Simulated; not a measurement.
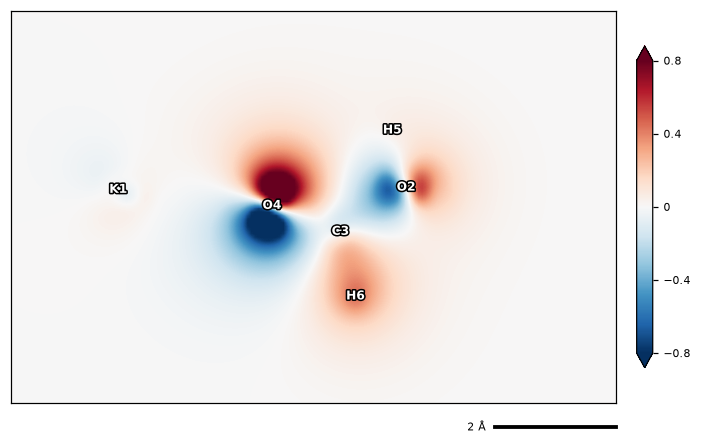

CH2KO2 (charge +1). The HOMO on the molecular plane (values in Å⁻³ᐟ²; the overall sign is arbitrary).

Geometry: PBE0-D4/def2-TZVP.

All numbers below come from RKS PBE0-D4/def2-TZVPPD.

```tsv
atom	x (Å)	y (Å)	z (Å)
K	-0.2896	0.0145	-3.2362
O	0.4661	0.2969	1.4515
C	-0.2313	-0.2507	0.4930
O	-0.0928	-0.0249	-0.6905
H	1.1180	0.9162	1.0859
H	-0.9703	-0.9520	0.8964
```

Question: Describe this orbital and give its energy.

Answer: By Hirshfeld shares it lies mainly on O4 (about 70 %), C3 (about 10 %), O2 (about 10 %) and H6 (about 5 %); it is symmetric in the molecular plane (an in-plane orbital: σ, lone-pair or in-plane π type); largely a lone pair of O4. Its energy is −13.03 eV.

Time and hardware: the PBE0-D4/def2-TZVPPD run behind this (6 atoms in its input) took 3.4 s (wall time) on 2 threads (processor not recorded). The program was a development build.
